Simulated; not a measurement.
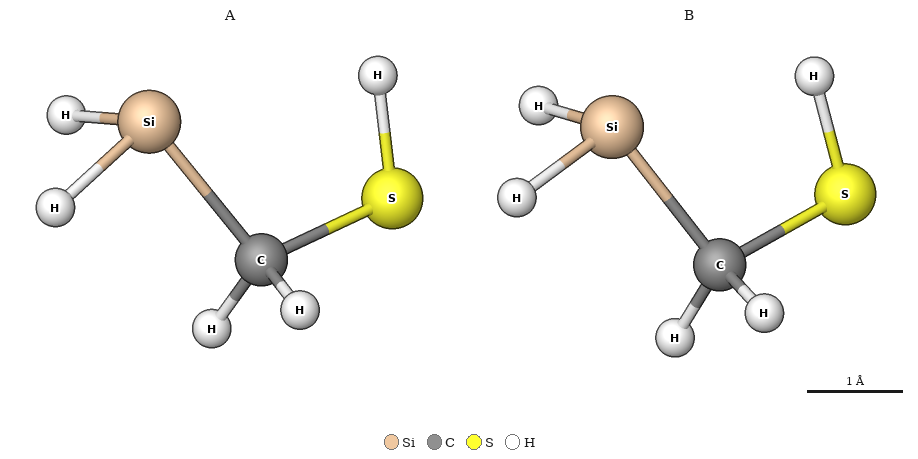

Two geometries of CH$_{5}$SSi (charge −1), drawn at one scale. One is the start of a relaxation, the other its converged end. The picture is a ball-and-stick view, seen at a tilt.

Level of theory: RKS PBE0-D4/def2-TZVPD. Set-up: force threshold 0.005 eV/Å; at most 200 steps.

### Which of the two is the end point?

Structure A is the relaxed one. An H atom moves most after the best rigid fit: 0.25 Å. Largest moves by element: H 0.25 Å, Si 0.08 Å, S 0.08 Å, C 0.05 Å. Among the contacts that change: H–Si 1.482 → 1.540 Å, C–Si 1.922 → 1.967 Å, C–S 1.806 → 1.813 Å, H–S 1.360 → 1.355 Å. Among the angles between lasting bonds that change: H–Si–H 100.7° → 94.4°, Si–C–S 106.1° → 111.0°, C–S–H 91.3° → 96.0°. Over 7 accepted moves (8 points after the start) the energy falls by 11.3 kJ/mol. Largest force component: 0.95 eV/Å at the start, 0.0019 eV/Å at the end. The line search rejected the trial step at point 4 of the run, counted from 0.

The PBE0-D4/def2-TZVPD relaxation behind this (8 atoms in its input) took 22 s of wall time on 2 threads of Intel Xeon 6975P-C. Launch command: `dft run in.yaml --threads 2 --pin off --events-out ev --progress --plain --max-ram 4352MiB`. The host was shared with other jobs. The program was a development build.
